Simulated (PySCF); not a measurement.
# UCAM-B3LYP/cc-pVDZ run of C2H5GeSi (SMILES [SiH2]C#[C][GeH3])

Aim: the vertical ionisation energy of C2H5GeSi at UCAM-B3LYP/cc-pVDZ, from 2 runs. The job is set up through a Python script.

Program for the calculation: PySCF 2.14.0.

1 further run of the same task is left out (set aside as unsound or not needed).

## 1. The structure to begin with

C2H5GeSi: 9 atoms, total charge 0, spin state doublet. As SMILES, `[SiH2]C#[C][GeH3]`. The coordinates come from a PBE0-D4/def2-TZVP relaxation.

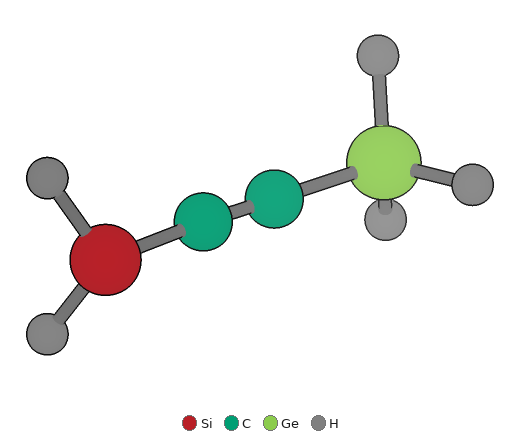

Viewed from a chosen angle; silicon red, carbon teal, germanium green, hydrogen grey.

## 2. The energy at UCAM-B3LYP/cc-pVDZ

The input, run.py:

```python
from pyscf import gto, dft

mol = gto.M(
    atom='''
Si   0.082100   2.336500  -1.455900
C    0.032400   0.807000  -0.505500
C    0.108500  -0.236500   0.118500
Ge   0.202100  -1.863500   1.097100
H   -0.734500   2.241800  -2.691100
H   -0.281900   3.510600  -0.624700
H    1.629300  -2.414600   0.994600
H   -0.796600  -2.855500   0.490500
H   -0.152800  -1.572100   2.559500
''',
    spin=1,
    max_memory=1860,
    basis='cc-pvdz',
    verbose=3,
)

mf = dft.UKS(mol, xc='cam-b3lyp')
mf.conv_tol = 1e-10
mf.grids.level = 5
mf.kernel()
if not mf.converged:
    mf = mf.newton().run(mf.mo_coeff, mf.mo_occ)

etot = mf.e_tot
print(f'total energy: {etot:.8f} hartree')
```

The run is started by

```
$ OMP_NUM_THREADS=1 python run.py
```

Log:

```text
converged SCF energy = -2445.63824529172  <S^2> = 0.75938223  2S+1 = 2.0093603
total energy: -2445.63824529 hartree
```

Run time: 65 s. Hardware: 1 thread of Intel Xeon 6975P-C (Granite Rapids), shared host; peak memory 0.54 GiB.

## 3. The singlet cation, same level

The input, run.py:

```python
from pyscf import gto, dft

mol = gto.M(
    atom='''
Si     0.082100     2.336500    -1.455900
C      0.032400     0.807000    -0.505500
C      0.108500    -0.236500     0.118500
Ge     0.202100    -1.863500     1.097100
H     -0.734500     2.241800    -2.691100
H     -0.281900     3.510600    -0.624700
H      1.629300    -2.414600     0.994600
H     -0.796600    -2.855500     0.490500
H     -0.152800    -1.572100     2.559500
''',
    verbose=3,
    charge=1,
    max_memory=1860,
    basis='cc-pvdz',
)

calc0 = dft.RKS(mol)
calc0.xc = 'cam-b3lyp'
calc0.grids.level = 5
calc0.conv_tol = 1e-10
calc0.kernel()
if not calc0.converged:
    calc0 = calc0.newton().run(calc0.mo_coeff, calc0.mo_occ)

energy = calc0.e_tot
print('Final energy', energy)
```

The run is started by

```
$ OMP_NUM_THREADS=1 python run.py
```

Log:

```text
converged SCF energy = -2445.34158368938
Final energy -2445.3415836893832
```

It took 35 s on 1 thread of Intel Xeon 6975P-C (Granite Rapids), shared host; peak memory 0.51 GiB.

## 4. Results

Level: UCAM-B3LYP/cc-pVDZ.

```
                                            quantity           value
                      doublet C2H5GeSi: total energy  -2445.63825 Eh
                     doublet C2H5GeSi: dipole moment          0.62 D
doublet C2H5GeSi: HOMO energy (highest over α and β)        -7.17 eV
 doublet C2H5GeSi: LUMO energy (lowest over α and β)        -1.68 eV
                              doublet C2H5GeSi: ⟨S²⟩           0.759
                        singlet cation: total energy  -2445.34158 Eh
                         singlet cation: HOMO energy       -14.40 eV
                         singlet cation: LUMO energy        -8.86 eV
                       singlet cation: HOMO–LUMO gap         5.54 eV
  vertical ionisation energy (to the singlet cation)        8.073 eV
```

**Reading.** The vertical ionisation energy comes to 8.07 eV (779 kJ/mol). Only the singlet of the ionised species was computed; a triplet could lie lower. Mulliken charges (doublet C2H5GeSi) run from -0.08 on C3 to +0.26 on Ge4; they depend strongly on the basis.
